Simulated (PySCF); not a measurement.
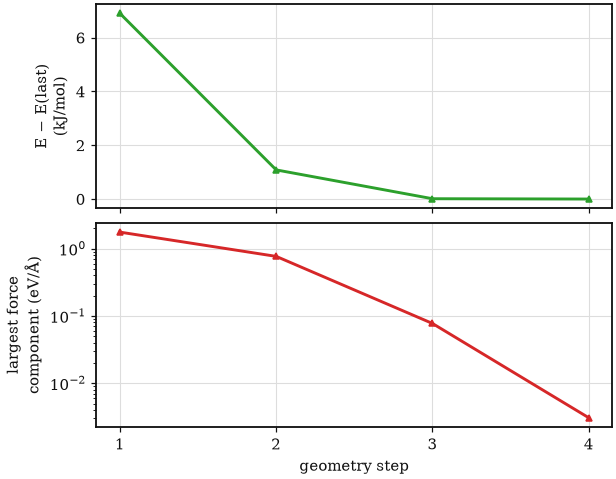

History of a geometry optimisation. The start has point group D∞h, which is kept. A held symmetry can leave a saddle point.

The run: TcN2- molecule (charge −1), by PySCF 2.14.0, RKS-based PBE0, Tc def2-TZVPD with ECP28, N def2-TZVPD; non-relativistic Hamiltonian with scalar-relativistic core potentials; density fitting.

Q: How did it end, and what did it gain?

A: The optimisation met its thresholds at geometry 4, counting the start as the first. The energy fell by about 6.9 kJ/mol from the first step to the last. The largest force component goes from about 1.8 eV/Å at the start to 3 × 10⁻³ eV/Å at the end.

The PySCF run behind this (3 atoms in its input) took 4 s (wall time) on 4 threads (processor not recorded).
